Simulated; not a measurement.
## Run report: TiAs₃, geometry relaxation

System: TiAs₃ (4 atoms in the cell).
Method: DFT, PBE, plane waves, PAW, no spin polarisation.

The structure was made by swapping elements on the sites of another compound; it need not be a known phase. Figures and captions count atoms from 1; the log counts them from 0 in places.

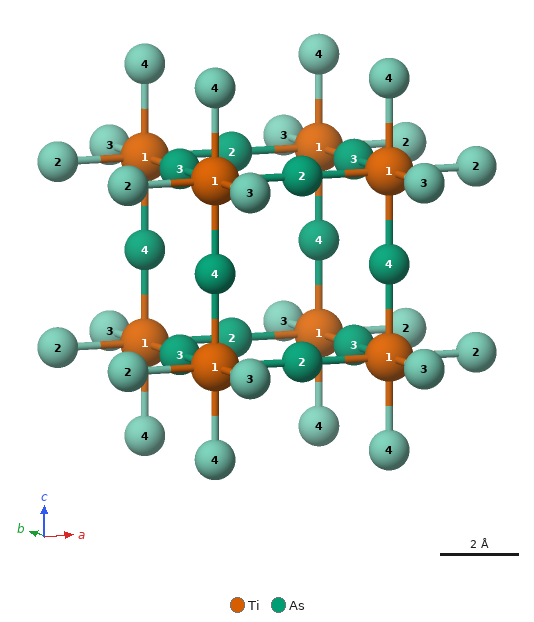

*The starting structure (ball-and-stick view of the cell of the calculation, seen slightly off an axis; neighbours outside the cell are drawn fainter; atoms are numbered from 1 in the order of the input).*

Near neighbours in the crystal (not all of them lie inside the picture): Ti has 6 As at 2.44 Å; As has 2 Ti at 2.44 Å.

### Input file
```yaml
crystal:
  lattice:
    - [4.8739535606, 0.0, 0.0]
    - [0.0, 4.8739535606, 0.0]
    - [0.0, 0.0, 4.8739535606]
  atoms:
    - { symbol: Ti, position: [0.0, 0.0, 0.0] }
    - { symbol: As, position: [0.5, 0.0, 0.0] }
    - { symbol: As, position: [0.0, 0.5, 0.0] }
    - { symbol: As, position: [0.0, 0.0, 0.5] }
basis:
  ecutwfc: 420
kpoints:
  mp_grid: { grid: [10, 10, 10] }
hamiltonian:
  xc: pbe
scf:
  occupations: { method: gaussian, width: 0.1 }
  convergence: { dr2_threshold: 1.0e-11 }
output:
  forces: true
  eigenvalues: true
  stress: true
relax:
  adjacent_minimum: "off"
  f_tol: 0.01
  max_steps: 80
  cell: { stress_tol: 0.05 }
```

Machine: 1 thread of AMD EPYC (Zen 5), 24 GiB of memory available, shared host.

Run as:
```bash
dft run input.yaml --threads 1 --pin off --max-ram 2560MiB --backend cpu --events-out ev --progress --plain --runs-dir out
```

### The program's output
```
Engine: dft, x86_64-unknown-linux-gnu
Pseudopotentials: kind: paw
Pseudopotential: Ti, paw, valence charge 12, recommended cutoff 420 eV (normal), Ti.paw
Pseudopotential: As, paw, valence charge 15, recommended cutoff 420 eV (normal), As.paw
Functional definition: PBE
  parameter kappa = 0.804
  parameter beta = 0.06672455060314922
  exchange = pbe_x(kappa = kappa, mu = beta*pi^2/3)
  correlation = pbe_c(beta = beta)
Crystal: 4 atoms, lattice volume = 115.783 Å³
Basis set: ecut = 420 eV, 2301 PW (Γ), exchange–correlation on 72×72×72 points (8 copies of the dense FFT grid, shifted against one another)
Bands: 35, of which v1, the nominal top of the filled ones, is band 29 counted from 1 (28 counted from 0)
Symmetry: 48 space group operations
Space group: Pm-3m (ITA 221), of the structure as read, at distance tolerance 4.9e-5 Å
k-points: 56 of 1000
Non-local potential: Ti, projectors of the file, l = 0: 3, l = 1: 2, l = 2: 3, l = 3: 1
Non-local potential: As, projectors of the file, l = 0: 2, l = 1: 2, l = 2: 3, l = 3: 1
PAW form: soft (Blöchl's): semilocal exchange-correlation on the pseudo side does not see the compensation charge
PAW one-centre angular grid: Ti, 590 points (default); XC on 64 Gauss nodes
PAW one-centre angular grid: As, 590 points (default); XC on 64 Gauss nodes
Initial density: superposition of atomic densities (neutral atoms: chi_scale 0, normalization atom), corrected by the library's trained network
Initial wavefunctions: pseudopotential atomic-orbital guess
Functional: x = pbe(κ = 0.804, μ = 0.2195149727645171), c = pbe(β = 0.06672455060314922)
SCF iter   1: F=—  HF=-17067.519834 eV  |F-HF|=—  |Δ(HF+E_count)|=         —  Δρ=2.70e-3  dr2=9.46e-3  ethr=1.77e-3  ⟨swp⟩=6.2  Hψ=7641  notcnv=0
preconditioner: auto → LDOS  [metal: Δε(μ)=0.035 eV  Ē_g=6.757 eV  σ=0.100 eV  W_gap=0.19  n_scr=26 (ndim 8)  ℏωp=15.0 eV  f_vac=0.196  D(μ)=1.56/eV (n_scr^D=6)  β→1.0]
SCF iter   2: F=—  HF=-17067.524135 eV  |F-HF|=—  |Δ(HF+E_count)|=   4.30e-3  Δρ=3.78e-3  dr2=2.60e-2  ethr=1.66e-5  ⟨swp⟩=2.0  Hψ=4304  notcnv=0  defer=59
SCF iter   3: F=—  HF=-17067.520755 eV  |F-HF|=—  |Δ(HF+E_count)|=   3.38e-3  Δρ=5.44e-4  dr2=7.06e-4  ethr=1.66e-5  ⟨swp⟩=2.0  Hψ=3794  notcnv=0  defer=59
SCF iter   4: F=—  HF=-17067.520699 eV  |F-HF|=—  |Δ(HF+E_count)|=   5.52e-5  Δρ=9.56e-5  dr2=1.14e-5  ethr=1.24e-6  ⟨swp⟩=1.9  Hψ=2075  notcnv=0  defer=59
SCF iter   5: F=—  HF=-17067.520652 eV  |F-HF|=—  |Δ(HF+E_count)|=   4.72e-5  Δρ=1.12e-5  dr2=1.71e-7  ethr=2.00e-8  ⟨swp⟩=2.0  Hψ=3496  notcnv=0  defer=59
SCF iter   6: F=—  HF=-17067.520652 eV  |F-HF|=—  |Δ(HF+E_count)|=   9.99e-8  Δρ=3.97e-6  dr2=1.46e-8  ethr=3.00e-10  ⟨swp⟩=2.0  Hψ=3456  notcnv=0  defer=59
SCF iter   7: F=—  HF=-17067.520652 eV  |F-HF|=—  |Δ(HF+E_count)|=   1.46e-9  Δρ=9.42e-7  dr2=1.21e-9  ethr=2.56e-11  ⟨swp⟩=2.0  Hψ=3446  notcnv=0  defer=59
SCF iter   8: F=—  HF=-17067.520652 eV  |F-HF|=—  |Δ(HF+E_count)|=   1.04e-9  Δρ=1.35e-7  dr2=2.29e-11  ethr=2.13e-12  ⟨swp⟩=3.0  Hψ=3398  notcnv=0  defer=59
SCF iter   9: F=-17067.520652 eV  HF=-17067.520652 eV  |F-HF|=7.28e-12  |Δ(HF+E_count)|=  5.09e-11  Δρ=2.06e-8  dr2=5.88e-13  ethr=1.00e-12  ⟨swp⟩=9.2  Hψ=8429  notcnv=0
SCF 1 converged in 9 iterations: F = -17067.520652 eV  dr2 = 5.88e-13
  greatest PAW one-centre occupation: 0.999 electrons in one spin orbital (limit 2), on the As atom at site 3 (counted from 0), in its partial waves of l = 2
relax step   1: F+E_penalty+E_count = -17067.52065230 eV  Δ(F+E_penalty+E_count) = +0.000e0 eV  max|allowed force component| = 3.521e-30 eV/Å  Δτ_max = 0.0000 Å  P = +0.060 GPa  Ω = 115.783 Å³  (9 SCF iters, accepted)
Crystal: 4 atoms, lattice volume = 115.913 Å³
Initial density: handed on by an earlier stage of this run
Initial wavefunctions: those handed on with the density
iter 1 solved again at ethr=2.77e-7 eV; its pass at ethr=3.10e-3 eV (dr2=1.58e-4 eV) is discarded
SCF iter   1: F=—  HF=-17067.520730 eV  |F-HF|=—  |Δ(HF+E_count)|=         —  Δρ=2.29e-4  dr2=1.48e-4  ethr=2.77e-7  ⟨swp⟩=1.1  Hψ=7305  notcnv=0
preconditioner: auto → LDOS  [metal: Δε(μ)=0.036 eV  Ē_g=6.734 eV  σ=0.100 eV  W_gap=0.20  n_scr=26 (ndim 8)  ℏωp=15.0 eV  f_vac=0.190  D(μ)=1.55/eV (n_scr^D=6)  β→1.0]
SCF iter   2: F=—  HF=-17067.520752 eV  |F-HF|=—  |Δ(HF+E_count)|=   2.23e-5  Δρ=3.60e-4  dr2=2.87e-4  ethr=2.59e-7  ⟨swp⟩=2.0  Hψ=2576  notcnv=0
SCF iter   3: F=—  HF=-17067.520717 eV  |F-HF|=—  |Δ(HF+E_count)|=   3.50e-5  Δρ=2.90e-5  dr2=1.61e-6  ethr=2.59e-7  ⟨swp⟩=2.0  Hψ=2187  notcnv=0
SCF iter   4: F=—  HF=-17067.520664 eV  |F-HF|=—  |Δ(HF+E_count)|=   5.38e-5  Δρ=3.22e-6  dr2=1.34e-8  ethr=2.82e-9  ⟨swp⟩=2.0  Hψ=2630  notcnv=0
SCF iter   5: F=—  HF=-17067.520664 eV  |F-HF|=—  |Δ(HF+E_count)|=   4.18e-9  Δρ=1.11e-6  dr2=1.24e-9  ethr=2.35e-11  ⟨swp⟩=2.0  Hψ=3570  notcnv=0
SCF iter   6: F=—  HF=-17067.520664 eV  |F-HF|=—  |Δ(HF+E_count)|=   1.27e-9  Δρ=6.27e-7  dr2=6.67e-10  ethr=2.17e-12  ⟨swp⟩=2.0  Hψ=3501  notcnv=0
SCF iter   7: F=—  HF=-17067.520664 eV  |F-HF|=—  |Δ(HF+E_count)|=  4.73e-11  Δρ=1.20e-7  dr2=1.50e-11  ethr=1.17e-12  ⟨swp⟩=2.0  Hψ=2574  notcnv=0
SCF iter   8: F=-17067.520664 eV  HF=-17067.520664 eV  |F-HF|=3.64e-12  |Δ(HF+E_count)|=  3.64e-12  Δρ=1.09e-8  dr2=1.73e-13  ethr=1.00e-12  ⟨swp⟩=5.0  Hψ=7444  notcnv=0
SCF 2 converged in 8 iterations: F = -17067.520664 eV  dr2 = 1.73e-13
relax step   2: F+E_penalty+E_count = -17067.52066367 eV  Δ(F+E_penalty+E_count) = -1.138e-5 eV  max|allowed force component| = 1.906e-30 eV/Å  Δτ_max = 0.0000 Å  P = -0.002 GPa  Ω = 115.913 Å³  energy of the carried Pulay correction = -1.251e-5 eV  (8 SCF iters, accepted)
Initial wavefunctions: pseudopotential atomic-orbital guess (no wavefunctions were taken with the density)
iter 1 solved again at ethr=1.16e-7 eV; its pass at ethr=3.10e-3 eV (dr2=6.60e-5 eV) is discarded
SCF iter   1: F=—  HF=-17067.520722 eV  |F-HF|=—  |Δ(HF+E_count)|=         —  Δρ=1.63e-6  dr2=1.99e-9  ethr=1.16e-7  ⟨swp⟩=3.0  Hψ=11931  notcnv=0
eigensolver tolerance schedule: the retry pair's looser diagonalisation over-reported the residual by 33168.92 of it (diagonalisation noise at an unbounded share of the residual, at the tolerance the schedule requests for it); recorded, not acted on — ethr = c·dr2/N_el stays at c = 1.0e-1
preconditioner: auto → LDOS  [metal: Δε(μ)=0.037 eV  Ē_g=6.732 eV  σ=0.100 eV  W_gap=0.21  n_scr=26 (ndim 8)  ℏωp=15.0 eV  f_vac=0.190  D(μ)=1.55/eV (n_scr^D=6)  β→1.0]
SCF iter   2: F=—  HF=-17067.520676 eV  |F-HF|=—  |Δ(HF+E_count)|=   4.58e-5  Δρ=1.78e-6  dr2=4.08e-9  ethr=3.49e-12  ⟨swp⟩=4.0  Hψ=5253  notcnv=0
SCF iter   3: F=—  HF=-17067.520676 eV  |F-HF|=—  |Δ(HF+E_count)|=  5.57e-10  Δρ=7.64e-7  dr2=3.69e-10  ethr=3.49e-12  ⟨swp⟩=2.1  Hψ=2566  notcnv=0
SCF iter   4: F=—  HF=-17067.520676 eV  |F-HF|=—  |Δ(HF+E_count)|=  4.00e-11  Δρ=4.31e-7  dr2=2.33e-10  ethr=1.00e-12  ⟨swp⟩=2.0  Hψ=2387  notcnv=0
SCF iter   5: F=—  HF=-17067.520676 eV  |F-HF|=—  |Δ(HF+E_count)|=  1.09e-11  Δρ=1.42e-7  dr2=2.60e-11  ethr=1.00e-12  ⟨swp⟩=1.8  Hψ=2038  notcnv=0
SCF iter   6: F=-17067.520676 eV  HF=-17067.520676 eV  |F-HF|=7.28e-12  |Δ(HF+E_count)|=  3.64e-12  Δρ=2.55e-8  dr2=5.12e-13  ethr=1.00e-12  ⟨swp⟩=5.0  Hψ=7483  notcnv=0
SCF 3 converged in 6 iterations: F = -17067.520676 eV  dr2 = 5.12e-13
  greatest PAW one-centre occupation: 0.999 electrons in one spin orbital (limit 2), on the As atom at site 1 (counted from 0), in its partial waves of l = 2
relax step   3: F+E_penalty+E_count = -17067.52067598 eV  Δ(F+E_penalty+E_count) = -1.230e-5 eV  max|allowed force component| = 1.841e-30 eV/Å  Δτ_max = 0.0000 Å  P = -0.002 GPa  Ω = 115.913 Å³  stress off target by 1.75e-3 GPa  SCF on the basis re-selected at this cell (its energy is not comparable with the rows above)  (6 SCF iters)
```

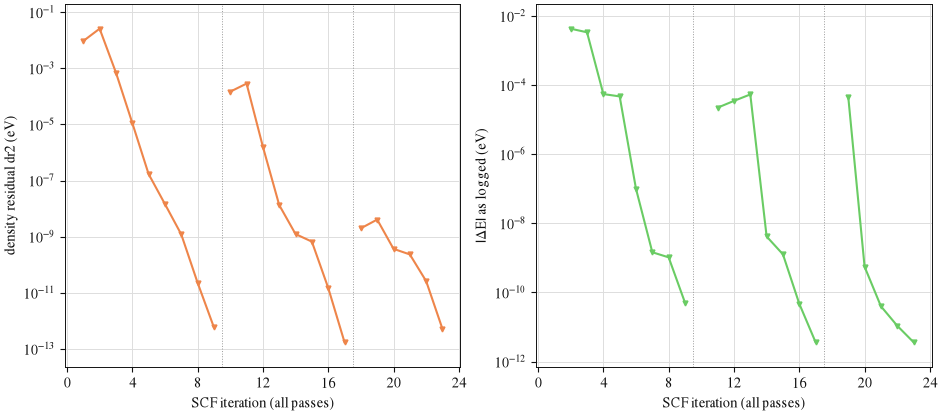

*Convergence of the self-consistent field: density residual dr2 and size of the energy change against the SCF iteration. The dotted lines part the SCF passes of the relaxation: geometry steps, rejected trials and re-solves on a re-selected basis.*

The passes take 9, 8 and 6 iterations.

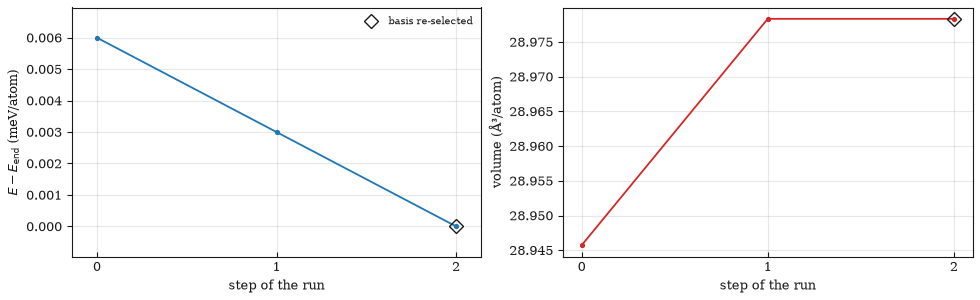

*Progress of the relaxation, step by step (the first geometry is step 0 here and step 1 in the log).*

After 1 geometry step the energy has fallen by next to nothing (0.0 meV per atom). All forces vanish by symmetry, so only the cell relaxes. The pressure goes from 0.06 to 0.00 GPa. No atom moves by more than 0.005 Å relative to the cell. The volume changes by +0.1 %, with a = b = c 4.874 → 4.876 Å (0.0 %). The space group stays Pm-3m (No. 221). A last SCF at the same geometry on a re-selected plane-wave basis shifts the energy by next to nothing (0.0 meV per atom).

```
basis re-selected at this cell: Δ(F+E_penalty+E_count) = -1.230e-5 eV, ΔP = +0.000 GPa vs the last step (what re-selecting the basis moved, of the pressure what is left beyond the Pulay correction that the steps carried, after the strain that the cell walked since its last selection, with what the two solves' SCF thresholds leave and, on support functions, any second-order correction that the steps lacked; it is no measure of the basis error at this ecutwfc). This SCF's stress stands 1.75e-3 GPa from its target on what of the cell is left free (relax.cell.stress_tol is 5.00e-2 GPa) and its largest allowed force component is 1.84e-30 eV/Å (relax.f_tol is 1.00e-2 eV/Å): within both
SCF converged after 6 iterations
Free energy (F): -17067.520676 eV
Harris-Foulkes:  -17067.520676 eV  (|F-HF|=7.28e-12)
Internal energy: -17067.512919 eV  (E = F + TS)
E sigma→0 (E₀):  -17067.516797 eV
Entropy (-TS):   -0.007757 eV (-1.939 meV/atom)
Fermi energy:    6.126556 eV
--- Per-component energies (eV) ---
  E_band       = -1122.263697
  E_kinetic    = 578.894991
  E_local      = -8154.501053  (includes V_loc(G=0)·N_el)
  E_nonlocal   = -2005.771246
  E_hartree    = 4143.688254
  E_xc         = -333.013067
  E_vxc        = -356.625298  (∫ρ·V_xc dr)
  E_paw        = -6551.218240  (= ΣΔE_a)
  E_vpaw       = 528.362214  (= ΣTr[D̂ρ^β])
  E_aug_tail   = 0.000151  (compensation charges beyond the density's cutoff)
  E_ewald      = -4745.592710
  E_smearing   = -0.007757  (= −TS)
  E_closure    = -0.000000  (closes the sum)
  Σ components = -17067.520676   (vs F -17067.520676, Δ=0.00e0)
--- Forces (eV/Å), atoms counted from 1 ---
  atom   1  Ti     0.00000000     0.00000000     0.00000000
  atom   2  As     0.00000000    -0.00000000     0.00000000
  atom   3  As    -0.00000000     0.00000000     0.00000000
  atom   4  As    -0.00000000    -0.00000000     0.00000000
  max |Σ_I F_I| component: 5.26e-30 eV/Å
--- Stress (GPa, compression-positive) ---
       -0.001750      -0.000000      -0.000000
       -0.000000      -0.001750       0.000000
       -0.000000       0.000000      -0.001750
  P = ⅓ Tr σ = -0.0018 GPa (-0.018 kbar)
--- Band table (eV; the first three rows and the last of 56) ---
  k-point 0: bands = ["-50.4253", "-29.6216", "-29.6216", "-29.6203", "-29.6203", "-29.6203", "-29.6162", "-29.4992", "-29.4992", "-29.4992", "-29.4872", "-29.4872", "-29.4872", "-29.4768", "-29.4768", "-29.4768", "-26.7674", "-26.7674", "-26.7674", "-5.7368", "-3.5721", "-3.5721", "3.0729", "3.0729", "3.0729", "6.4957", "6.4957", "6.4957", "6.6323", "6.6323", "6.6323", "7.7724", "7.7724", "7.7724", "8.4163"]
  k-point 1: bands = ["-50.4253", "-29.6216", "-29.6215", "-29.6203", "-29.6203", "-29.6203", "-29.6163", "-29.4992", "-29.4990", "-29.4990", "-29.4876", "-29.4876", "-29.4872", "-29.4795", "-29.4768", "-29.4768", "-26.7672", "-26.7672", "-26.7644", "-5.6944", "-3.6054", "-3.5678", "3.0443", "3.1075", "3.1075", "6.0176", "6.0176", "6.4099", "6.6360", "6.9972", "6.9972", "7.2023", "7.8907", "7.8907", "8.4237"]
  k-point 2: bands = ["-50.4252", "-29.6216", "-29.6211", "-29.6203", "-29.6203", "-29.6203", "-29.6166", "-29.4992", "-29.4983", "-29.4983", "-29.4886", "-29.4886", "-29.4872", "-29.4866", "-29.4768", "-29.4768", "-26.7667", "-26.7667", "-26.7567", "-5.5743", "-3.7032", "-3.5562", "2.9901", "3.2104", "3.2104", "5.4698", "5.4698", "6.2032", "6.3784", "6.6457", "7.2159", "7.2159", "8.2201", "8.2201", "8.4389"]
  k-point 55: bands = ["-50.4241", "-29.6222", "-29.6198", "-29.6198", "-29.6198", "-29.6194", "-29.6194", "-29.5127", "-29.5127", "-29.5127", "-29.4919", "-29.4919", "-29.4919", "-29.4890", "-29.4890", "-29.4890", "-26.7330", "-26.7330", "-26.7330", "-3.8838", "-3.8838", "-3.8838", "1.0566", "2.5933", "2.5933", "2.5933", "3.7495", "3.7495", "8.4933", "8.4933", "8.4933", "8.7196", "8.7196", "8.7196", "9.8327"]
--- Relaxed structure (2 steps of the walk, 2 accepted, 1 SCFs on fresh bases) ---
  F+E_penalty+E_count = -17067.52067598 eV   max|allowed force component| = 1.841e-30 eV/Å   (the final SCF, on the basis selected at the relaxed cell)
  cell:  # Å, volume = 115.9133 Å³
    - [4.875783997809666, -2.5679065925163143e-34, 0.0]
    - [-2.5679065925163143e-34, 4.875783997809666, 6.419766481290786e-35]
    - [0.0, 6.419766481290786e-35, 4.875783997809666]
  atoms:
    - { symbol: Ti, position: [8.235893461070055e-48, -3.2756394447437717e-49, -3.743587936850025e-49] }
    - { symbol: As, position: [0.49999999999999994, 5.345529420184391e-50, 1.8717939684250124e-48] }
    - { symbol: As, position: [-1.0477237663561407e-47, 0.49999999999999994, 3.728506770578613e-49] }
    - { symbol: As, position: [-4.49230552422003e-48, 6.067175891909284e-49, 0.49999999999999994] }
```

### Trajectory as extended XYZ (Å, eV, eV/Å), 3 frames, from step=1 to step=3
```
4
Lattice="4.8740 0.0000 0.0000 0.0000 4.8740 0.0000 0.0000 0.0000 4.8740" Properties=species:S:1:pos:R:3:forces:R:3 step=1 energy=-17067.52065 pressure_GPa=0.06
Ti    0.0000    0.0000    0.0000    0.0000   0.0000   0.0000
As    2.4370    0.0000    0.0000    0.0000   0.0000   0.0000
As    0.0000    2.4370    0.0000    0.0000   0.0000   0.0000
As    0.0000    0.0000    2.4370    0.0000   0.0000   0.0000
4
Lattice="4.8758 0.0000 0.0000 0.0000 4.8758 0.0000 0.0000 0.0000 4.8758" Properties=species:S:1:pos:R:3:forces:R:3 step=2 energy=-17067.52066 pressure_GPa=-0.00
Ti    0.0000    0.0000    0.0000    0.0000   0.0000   0.0000
As    2.4379    0.0000    0.0000    0.0000   0.0000   0.0000
As    0.0000    2.4379    0.0000    0.0000   0.0000   0.0000
As    0.0000    0.0000    2.4379    0.0000   0.0000   0.0000
4
Lattice="4.8758 0.0000 0.0000 0.0000 4.8758 0.0000 0.0000 0.0000 4.8758" Properties=species:S:1:pos:R:3:forces:R:3 step=3 energy=-17067.52068 pressure_GPa=-0.00
Ti    0.0000    0.0000    0.0000    0.0000   0.0000   0.0000
As    2.4379    0.0000    0.0000    0.0000   0.0000   0.0000
As    0.0000    2.4379    0.0000    0.0000   0.0000   0.0000
As    0.0000    0.0000    2.4379    0.0000   0.0000   0.0000
```

### Results in brief

- outcome: converged
- space group (tolerance 0.01 Å): Pm-3m (221)
- electrons treated: 57
- free energy: −17067.5207 eV
- Fermi energy: 6.127 eV
- gap on the k-point mesh: none (metallic)
- pressure: 0.00 GPa
- final volume: 115.91 Å³
- largest force (length of the vector) at the end: under 0.001 eV/Å
- final cell: a = 4.876 Å, b = 4.876 Å, c = 4.876 Å, α = 90.00°, β = 90.00°, γ = 90.00°
- wall time: 12 s
- peak memory: 0.56 GiB

### Remarks

Settings chosen away from the usual ones: scf.convergence.dr2_threshold set to 1e-11.
